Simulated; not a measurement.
**WS2 monolayer (1T): modes against uniaxial strain along the armchair direction, normal to a, with the width clamped**

Aim: how do the optical modes of WS2 monolayer (1T) shift and split under this strain?

Method: DFT PBEsol, scalar-relativistic, plane waves, PAW; PAW set soft_1.

### 1. The starting structure

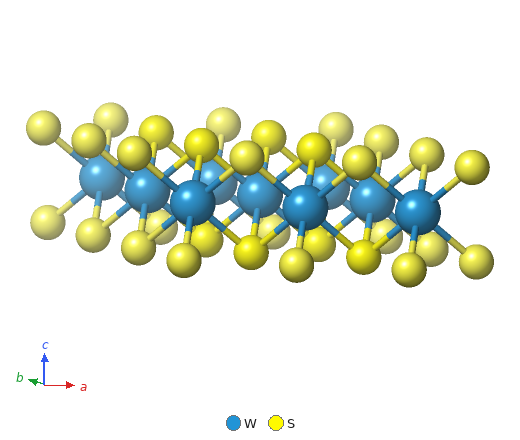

The starting structure, seen slightly off an axis (tungsten blue, sulfur yellow). 2×2×1 cells are drawn. Some periodic images of atoms are drawn too.

The cell holds 3 atoms: 1 W and 2 S. Cell: a = 3.170 Å, b = 3.170 Å, c = 29.504 Å, α = 90.0°, β = 90.0°, γ = 120.0°. Vacuum lies along c. The height across the vacuum is the one that the program set for its solve, not the one typed.

### 2. A rough relaxation first

A rough relaxation comes first, because large forces or stress need no tight tolerances yet. The program lengthens the typed cell of 20.0 Å along the normal to 29.5 Å, as its cut-off of the electrostatics needs, and moves no atom.

input.yaml

```yaml
crystal:
  lattice:
    - [3.17, 0.0, 0.0]
    - [-1.585, 2.7453, 0.0]
    - [0.0, 0.0, 20.0]
  atoms:
    - { symbol: W, position: [0.0, 0.0, 0.5] }
    - { symbol: S, position: [0.333333, 0.666667, 0.5713] }
    - { symbol: S, position: [0.666667, 0.333333, 0.4287] }
  periodic: [true, true, false]
kpoints:
  mp_grid: { grid: [9, 9, 1] }
hamiltonian:
  xc: pbesol
  pseudopotentials: { kind: paw, paw: { folder: soft_1 }, xc_functional: pbe }
scf:
  occupations: { method: gaussian, width: 0.1 }
output:
  forces: true
  stress: true
  eigenvalues: true
relax:
  adjacent_minimum: "off"
  f_tol: 0.05
  max_steps: 80
  cell: { stress_2d_tol: 0.02 }
```

Launch:

```bash
$ dft run input.yaml --threads 4 --pin off --max-ram 16384MiB --backend cpu --events-out ev --progress --plain --runs-dir out
```

Numbers of over 12 decimals in the logs are rounded to 6 here.

What it wrote:

```text
[...]
F+E_penalty+E_count = -12029.16153148 eV   max|allowed force component| = 2.243e-3 eV/Å   (the final SCF, on the basis selected at the relaxed cell)
  cell:  # Å, volume = 252.9721 Å³
    - [3.146520, 0.0, 0]
    - [-1.573260, 2.724967, 0]
    - [0, 0, 29.504]
  atoms:
    - { symbol: W, position: [0, 0, 0.338937] }
    - { symbol: S, position: [0.333333, 0.666667, 0.392775] }
    - { symbol: S, position: [0.666667, 0.333333, 0.285099] }
[key lines of the parts left out:]
SCF converged after 6 iterations
Free energy (F): -12029.161531 eV
Fermi energy:    -4.985531 eV
P = ½ c Tr σ = 0.0013 N/m
```

Wall time 6.9 s (4 threads of Arm Neoverse V1, shared host); peak memory 0.53 GiB.

The steps of the relaxation:

| step | energy less that of the first step (eV) | largest force component (eV/Å) | volume (Å³) |
| --- | --- | --- | --- |
| 1 | 0.0000 | 2.8510 | 256.76 |
| 2 | -0.4032 | 0.4223 | 254.18 |
| 3 | -0.4143 | 0.0569 | 253.66 |
| 4 | -0.4146 | 0.0021 | 252.97 |
| 5* | -0.4144 | 0.0022 | 252.97 |

Relaxation steps marked * repeat the geometry before them on a plane-wave basis chosen anew for their cell, so energy and pressure can jump there.

Forces are held to the 12 operations that the run works with; a distortion that breaks them can't arise in this run.

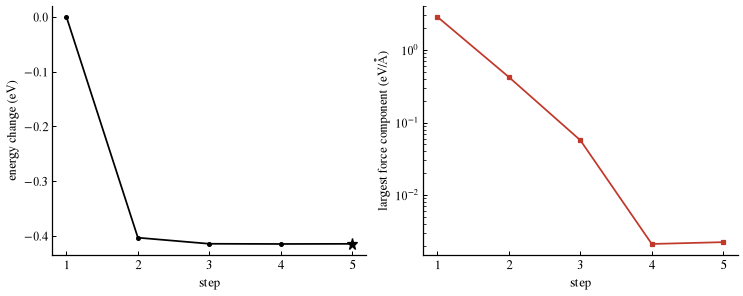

Energy and largest force along the relaxation. Stars mark steps on a basis chosen anew.

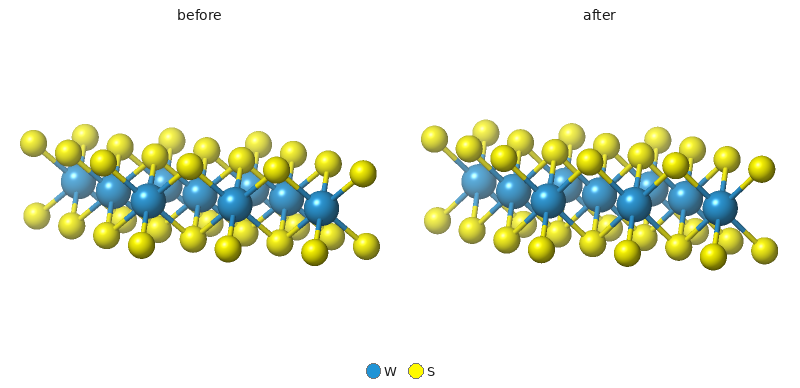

The structure before and after the relaxation, drawn at the same scale.

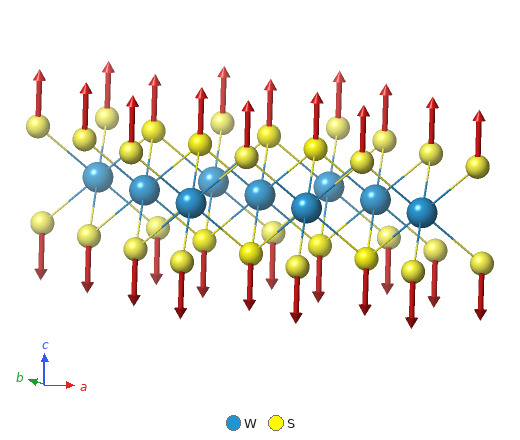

Displacements in the relaxation, exaggerated, measured against the changing cell; the longest in the cell stands for 0.16 Å. 2×2×1 cells are drawn. Some periodic images of atoms are drawn too.

| cell as run | before | after | change |
| --- | --- | --- | --- |
| a (Å) | 3.170 | 3.147 | -0.7 % |
| b (Å) | 3.170 | 3.147 | -0.7 % |

The atoms that moved most (Å, along periodic axes as changes of fractional coordinates times the final cell, across vacuum about the mean position):

| atom | dx | dy | dz | length |
| --- | --- | --- | --- | --- |
| S3 | 0.000 | 0.000 | -0.162 | 0.162 |
| S2 | 0.000 | 0.000 | 0.162 | 0.162 |

The relaxed structure:

```
W S
1.0
     3.14652    0.00000    0.00000
    -1.57326    2.72497    0.00000
     0.00000    0.00000   29.50400
W S
1 2
Cartesian
  0.0000 0.0000 10.0000
  0.0000 1.8166 11.5884
  1.5733 0.9083 8.4116
```

Numbers from this step:

```
gap on the k-mesh : 0 eV
area per atom     : 2.858 Å²
```

The relaxation ends with a largest force component of 0.0022 eV/Å.

### 3. Bringing the structure to rest

The cell and atoms are relaxed, since residual forces and stress would shift the frequencies.

input.yaml, the sections that differ from step 2:

```yaml
crystal:
  lattice:
    - [3.1465204505, 0.0, 0.0]
    - [-1.5732602253, 2.7249666437, 0.0]
    - [0.0, 0.0, 29.504]
  atoms:
    - { symbol: W, position: [0.0, 0.0, 0.3389370933] }
    - { symbol: S, position: [0.3333333333, 0.6666666667, 0.3927749123] }
    - { symbol: S, position: [0.6666666667, 0.3333333333, 0.2850992742] }
  periodic: [true, true, false]
kpoints:
  mp_grid: { grid: [15, 15, 1] }
relax:
  adjacent_minimum: "off"
  f_tol: 0.005
  max_steps: 80
  cell: { stress_2d_tol: 0.02 }
# hamiltonian, scf, output: as in step 2
```

What it wrote:

```text
[...]
Crystal: 3 atoms, lattice volume = 252.972 Å³
Basis set: ecut = 420 eV, 4923 PW (Γ), exchange–correlation on 48×48×400 points (8 copies of the dense FFT grid, shifted against one another)
Bands: 17, of which v1, the nominal top of the filled ones, is band 13 counted from 1 (12 counted from 0)
Symmetry: 12 space group operations
[...]
k-points: 27 of 225
[...]
--- Relaxed structure (3 steps of the walk, 3 accepted, 1 SCFs on fresh bases) ---
[...]
cell:  # Å, volume = 252.8709 Å³
    - [3.145891, 2.8861842973741454e-11, 0]
    - [-1.572945, 2.724421, 0]
    - [0, 0, 29.504]
  atoms:
    - { symbol: W, position: [0, 0, 0.338937] }
    - { symbol: S, position: [0.333333, 0.666667, 0.392828] }
    - { symbol: S, position: [0.666667, 0.333333, 0.285046] }
[key lines of the parts left out:]
SCF converged after 8 iterations
Free energy (F): -12029.159897 eV
Fermi energy:    -4.872670 eV
P = ½ c Tr σ = -0.0041 N/m
```

It took 9.7 s on 4 threads; peak memory 0.58 GiB; 37 s of CPU time.

Little changed from the start: no atom moved by 0.005 Å and no cell edge by 0.1 %.

Numbers from this step:

```yaml
area_per_atom: 2.857 Å²
```

### 4. Tight relaxation

Phonons need small forces and stress, so the relaxation is finished with tight tolerances on 15×15×1 k points.

input.yaml

```yaml
crystal:
  lattice:
    - [3.1458908986, 0.0, 0.0]
    - [-1.5729454493, 2.7244214357, 0.0]
    - [0.0, 0.0, 29.504]
  atoms:
    - { symbol: W, position: [0.0, 0.0, 0.3389370933] }
    - { symbol: S, position: [0.3333333333, 0.6666666667, 0.3928278806] }
    - { symbol: S, position: [0.6666666667, 0.3333333333, 0.2850463059] }
  periodic: [true, true, false]
kpoints:
  mp_grid: { grid: [15, 15, 1] }
hamiltonian:
  xc: pbesol
  pseudopotentials: { kind: paw, paw: { folder: soft_1 }, xc_functional: pbe }
scf:
  occupations: { method: methfessel_paxton, width: 0.2 }
output:
  forces: true
  stress: true
  eigenvalues: true
  write_density: true
  write_potential: true
  elf: true
  volumetric_format: npy
relax:
  adjacent_minimum: "off"
  f_tol: 0.001
  max_steps: 60
  cell: { stress_2d_tol: 0.002 }
```

What it wrote:

```text
[...]
Crystal: 3 atoms, lattice volume = 252.871 Å³
Basis set: ecut = 420 eV, 4923 PW (Γ), exchange–correlation on 48×48×400 points (8 copies of the dense FFT grid, shifted against one another)
Bands: 17, of which v1, the nominal top of the filled ones, is band 13 counted from 1 (12 counted from 0)
Symmetry: 12 space group operations
[...]
k-points: 27 of 225
[...]
k-point 26: bands = [... 9 lower, -9.1359, -9.1359, -9.0833, -4.2941, -4.2941, -3.8375, -1.1468, -1.1468]
--- Relaxed structure (3 steps of the walk, 3 accepted, 1 SCFs on fresh bases) ---
[...]
cell:  # Å, volume = 252.6218 Å³
    - [3.144341, 0.0, 0]
    - [-1.572171, 2.723079, 0]
    - [0, 0, 29.504]
  atoms:
    - { symbol: W, position: [0, 0, 0.338937] }
    - { symbol: S, position: [0.333333, 0.666667, 0.392865] }
    - { symbol: S, position: [0.666667, 0.333333, 0.285009] }
[key lines of the parts left out:]
SCF converged after 9 iterations
Free energy (F): -12029.156638 eV
Fermi energy:    -4.869871 eV
P = ½ c Tr σ = 0.0001 N/m
```

Run time: 11 s. Hardware: 4 threads; peak memory 0.59 GiB.

Little changed from the start: no atom moved by 0.005 Å and no cell edge by 0.1 %.

Numbers from this step:

```
area per atom : 2.854 Å²
```

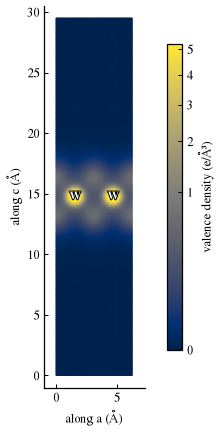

Valence density in the ac plane at fractional y = 0.000, with atoms of W within 0.2 Å of it. It is the smooth field of the valence electrons, not physical close to the nuclei. The map starts off the cell's origin, so that atoms lie inside it. The colour scale is stretched toward low values.

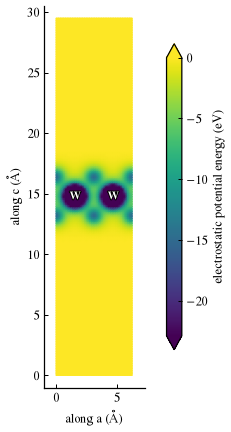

Electrostatic potential energy in the ac plane at fractional y = 0.000, with atoms of W within 0.2 Å of it. With pseudopotentials it is smooth inside the atoms' cores, unlike the true potential. The map starts off the cell's origin, so that atoms lie inside it.

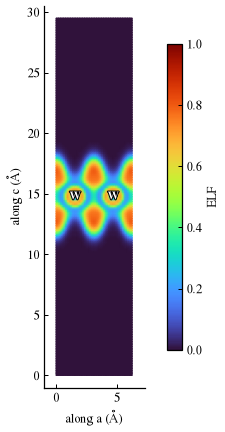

ELF in the ac plane at fractional y = 0.000, with atoms of W within 0.2 Å of it. It is the smooth field of the valence electrons, not physical close to the nuclei. The map starts off the cell's origin, so that atoms lie inside it.

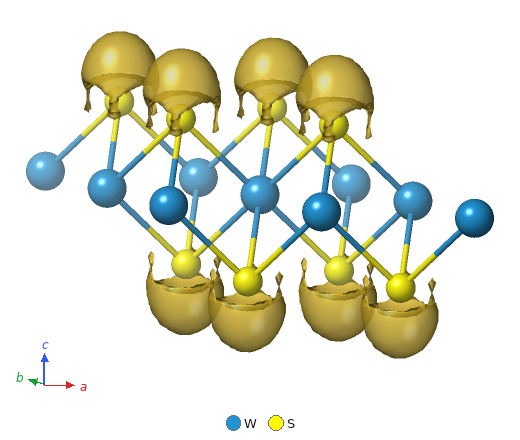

Surface of ELF = 0.85. 2×2×1 cells are drawn.

The largest force component left is 0.071 meV/Å, within the tolerances set.

### 5. Modes at rest

Phonons follow from the second derivative of the energy, found here by linear response.

The modes at rest are the reference of the series.

input.yaml, the sections that differ from step 4:

```yaml
crystal:
  lattice:
    - [3.144341319, 0.0, 0.0]
    - [-1.5721706595, 2.7230794605, 0.0]
    - [0.0, 0.0, 29.504]
  atoms:
    - { symbol: W, position: [0.0, 0.0, 0.3389370933] }
    - { symbol: S, position: [0.3333333333, 0.6666666667, 0.3928648572] }
    - { symbol: S, position: [0.6666666667, 0.3333333333, 0.2850093294] }
  periodic: [true, true, false]
output:
  eigenvalues: true
phonons:
  method: dfpt
# kpoints, hamiltonian, scf: as in step 4
# relax: removed
```

What it wrote:

```text
Warning: crystal.symmetry: narrowed to the stabiliser of the run's FFT grids — unitary ops 12 → 6. A phonons.method: dfpt run fills in the rows of the dynamical matrix that it does not solve by its symmetry operations, which is exact only for operations that map its FFT grids onto themselves: filled in by any other, the frequencies could depend on the order in which like atoms are typed, or, by more than the grids' own error, on where the crystal sits among the grids' points. Excluded: 6 operations. The run can therefore solve more perturbations, solve them on more k-points, or both, and cost more. [rest of the remark cut]
[...]
Crystal: 3 atoms, lattice volume = 252.622 Å³
Basis set: ecut = 420 eV, 4923 PW (Γ), exchange–correlation on 48×48×400 points (8 copies of the dense FFT grid, shifted against one another)
Bands: 17, of which v1, the nominal top of the filled ones, is band 13 counted from 1 (12 counted from 0)
Symmetry: 12 space group operations
k-points: 64 of 225 (irreducible under 2 space group operations, time reversal used)
[...]
SCF iter   1: F=—  HF=-12029.578995 eV  |F-HF|=—  |Δ(HF+E_count)|=         —  Δρ=2.03e-2  dr2=1.23e0  ethr=3.10e-3  ⟨swp⟩=16.3  Hψ=11996  notcnv=0
[...]
SCF iter  11: F=-12029.156638 eV  HF=-12029.156638 eV  |F-HF|=3.09e-11  |Δ(HF+E_count)|=  2.35e-10  S|Δr|=    0.00e0  Δρ=9.72e-9  dr2=4.55e-13  ethr=1.00e-12  ⟨swp⟩=16.3  Hψ=10105  notcnv=0
SCF 1 converged in 11 iterations: F = -12029.156638 eV  dr2 = 4.55e-13
[...]
DFPT response loops at Γ: preconditioner auto → none (partly filled bands, converged f_vac=0.761); β = 0.50; Broyden in place of MSR1
SCF converged after 11 iterations
[...]
Free energy (F): -12029.156638 eV
[...]
Internal energy: -12029.154765 eV  (E = F + TS)
E sigma→0 (E₀):  -12029.156170 eV
Entropy (-TS):   -0.001873 eV (-0.624 meV/atom)
Fermi energy:    -4.869870 eV
[...]
--- Band table (eV; the first three rows and the last of 64) ---
  k-point 0: bands = [... 9 lower, -8.2947, -6.0076, -5.6839, -5.6839, -5.2388, -5.2388, -1.3869, -1.3869]
  k-point 1: bands = [... 9 lower, -7.9964, -6.3946, -6.1030, -5.9388, -4.9511, -4.8287, -1.6505, -1.4198]
  k-point 2: bands = [... 9 lower, -7.8023, -7.3262, -6.6036, -6.0301, -4.7011, -4.3532, -2.0911, -1.4610]
  k-point 63: bands = [... 9 lower, -9.5641, -9.2192, -8.1073, -5.2498, -4.6139, -2.5295, -2.4292, -0.2510]
--- Phonons (Γ-DFPT): 6 representative perturbations + reference, on 64 of 225 k-points (Σ response iterations 32) ---
  ASR residual: 1.748e-5 → 0.000e0 eV/Å²; symmetrization residual: 1.587e-5 eV/Å²
  The last average, over the group as it would stand without the narrowing to the FFT grids, took up to 1.458e-6 eV/Å² of the zone centre's force constants
  ASR residual per site (eV/Å²): 1.75e-5 1.55e-5 1.43e-5
  Γ frequencies (cm⁻¹): 0.00 0.00 0.00 218.98 218.98 272.87 272.87 368.42 386.47
  non-analytic LO–TO correction: not included (Born effective charges unavailable; polar crystals: no LO–TO splitting at Γ)
```

Wall time 62 s (4 threads); peak memory 1.2 GiB; 3.9 min of CPU time.

Numbers from this step:

```yaml
sum_rule_residual_before_enforcement: 1.75e-5 eV/Å²
point_group: -3m
highest_optical_mode_at_the_zone_centre_no_lo_to_term: 386.5 cm⁻¹
lowest_optical_zone_centre_mode: 219.0 cm⁻¹
```

Patterns of degenerate modes are one choice out of their space. Modes at Γ, with each element's share of the kinetic energy:

| mode | frequency (cm⁻¹) | symmetry | W % | S % |
| --- | --- | --- | --- | --- |
| 1 | 0.0 | acoustic | 74 | 26 |
| 2 | 0.0 | acoustic | 74 | 26 |
| 3 | 0.0 | acoustic | 74 | 26 |
| 4 | 219.0 | Eu | 26 | 74 |
| 5 | 219.0 | Eu | 26 | 74 |
| 6 | 272.9 | Eg | 0 | 100 |
| 7 | 272.9 | Eg | 0 | 100 |
| 8 | 368.4 | A1g | 0 | 100 |
| 9 | 386.5 | A2u | 26 | 74 |

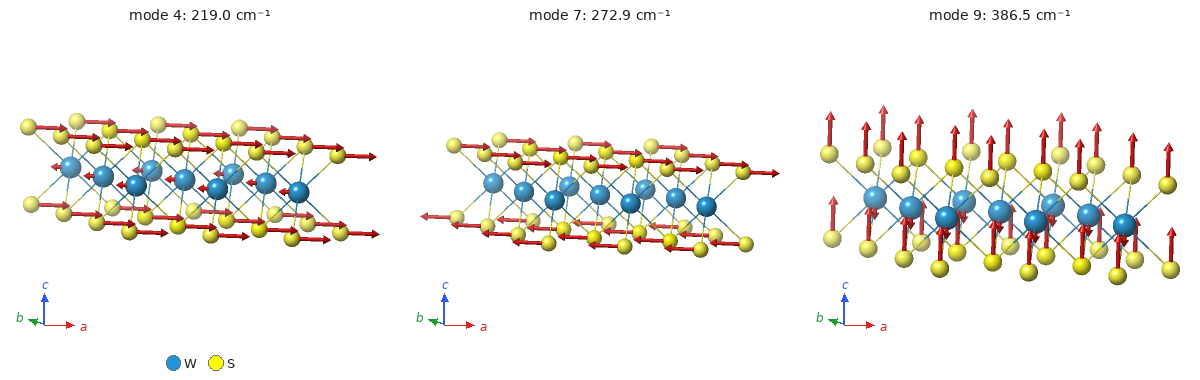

Displacement patterns of modes 4, 7 and 9 at Γ; arrows are exaggerated. 2×2×1 cells are drawn. Some periodic images of atoms are drawn too.

Before it was imposed, the acoustic sum rule was missed by 1.7e-5 eV/Å². Small misses are needed for a sound result but don't prove that mesh and cutoff are converged. The lowest optical mode is real, 219 cm⁻¹.

### 6. Relaxation of a member: uniaxial strain of +5 % along the armchair direction, normal to a, with the width clamped

The cell takes a uniaxial strain of +5 % along the armchair direction, normal to a, with the width clamped. The cell is held, and the atoms relax in it.

input.yaml, the sections that differ from step 5:

```yaml
crystal:
  lattice:
    - [3.144341319, 0.0, 0.0]
    - [-1.5721706595, 2.8592334335, 0.0]
    - [0.0, 0.0, 29.504]
  atoms:
    - { symbol: W, position: [0.0, 0.0, 0.3389370933] }
    - { symbol: S, position: [0.3285205733, 0.6570411466, 0.3916463449] }
    - { symbol: S, position: [0.6714794267, 0.3429588534, 0.2862278417] }
  periodic: [true, true, false]
output:
  forces: true
  stress: true
  eigenvalues: true
relax:
  adjacent_minimum: "off"
  f_tol: 0.001
  max_steps: 60
# kpoints, hamiltonian, scf: as in step 5
# phonons: removed
```

What it wrote:

```text
[...]
--- Relaxed structure (4 steps of the walk, 4 accepted, 0 SCFs on fresh bases) ---
  F+E_penalty+E_count = -12029.09442270 eV   max|allowed force component| = 6.182e-4 eV/Å
  cell:  # Å, volume = 265.2529 Å³
    - [3.144341319, 0.0, 0.0]
    - [-1.5721706595, 2.8592334335, 0.0]
    - [0.0, 0.0, 29.504]
  atoms:
    - { symbol: W, position: [0.0, 0.0, 0.3389370933] }
    - { symbol: S, position: [0.327447, 0.654895, 0.391358] }
    - { symbol: S, position: [0.672553, 0.345105, 0.286516] }
[key lines of the parts left out:]
SCF converged after 4 iterations
Free energy (F): -12029.094423 eV
Fermi energy:    -4.900408 eV
P = ½ c Tr σ = -2.1235 N/m
```

Wall time 18 s (4 threads); peak memory 0.69 GiB; 69 s of CPU time.

The steps of the relaxation:

| step | energy less that of the first step (eV) | largest force component (eV/Å) |
| --- | --- | --- |
| 1 | 0.0000 | 0.1348 |
| 2 | -0.0013 | 0.0543 |
| 3 | -0.0015 | 0.0034 |
| 4 | -0.0015 | 0.0006 |

The run keeps the 4 symmetry operations that it works with, so distortions that break them were not tested.

The atoms that moved most (Å):

| atom | dx | dy | dz | length |
| --- | --- | --- | --- | --- |
| S2 | 0.000 | -0.006 | -0.009 | 0.010 |
| S3 | 0.000 | 0.006 | 0.009 | 0.010 |

Final coordinates:

```
W S
1.0
     3.14434    0.00000    0.00000
    -1.57217    2.85923    0.00000
     0.00000    0.00000   29.50400
W S
1 2
Direct
  0.00000 0.00000 0.33894
  0.32745 0.65489 0.39136
  0.67255 0.34511 0.28652
```

This step gave:

```
area per atom : 2.997 Å²
```

The largest force component left is 0.62 meV/Å.

(Continued in part 2 of 2.)

[Logs are printed without paths, hosts, clocks, repeated set-up lines and the standing remarks that a program may print on its own settings, such as how far it seeks lower states.]

[Hosts, paths, dates, database ids (printed as entryN), source tags and the programs' standing remarks are cut or masked in the printed files.]
